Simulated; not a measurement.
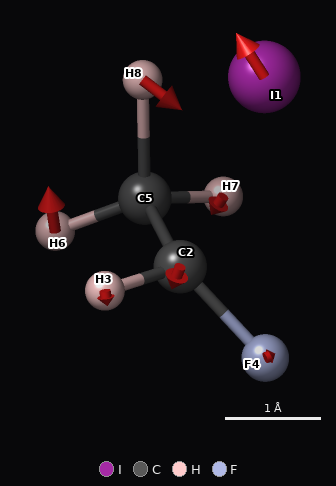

This is a saddle-point search of C2H4FI (coarse preliminary run). The starting structure is drawn; red arrows show the displacements, at their true length. The two geometries are superimposed by the best rigid fit.

A ball-and-stick model, seen from a free direction.

The reaction that was planned forms I1–H8 and breaks I1–C2, C5–H8 (atoms numbered from 1 in input order).

All numbers below come from an electronic-structure code, RKS PBE0-D4/def2-SVP.

**What happened in the run?**

The search converged after 16 steps with a largest force component of 0.0023 eV/Å and a curvature of −10.00 eV/Å² along the mode that it followed. The atom that moves furthest after the best rigid fit is I1 (0.57 Å). Largest moves by element: I 0.57 Å, H 0.54 Å, C 0.31 Å, F 0.12 Å. Near-neighbour distances that change, for instance: I1–C2 2.495 → 3.165 Å, I1–C5 3.036 → 3.261 Å, C5–H8 1.381 → 1.211 Å, C2–C5 1.486 → 1.405 Å. Bond angles that change, for instance: H6–C5–H8 116.4° → 103.4°, H3–C2–C5 118.4° → 125.3°, H6–C5–H7 112.5° → 116.4°.

Run time: the run behind this (8 atoms in its input) took 50 s (wall time) on 4 threads (processor not recorded). The program was a development build.
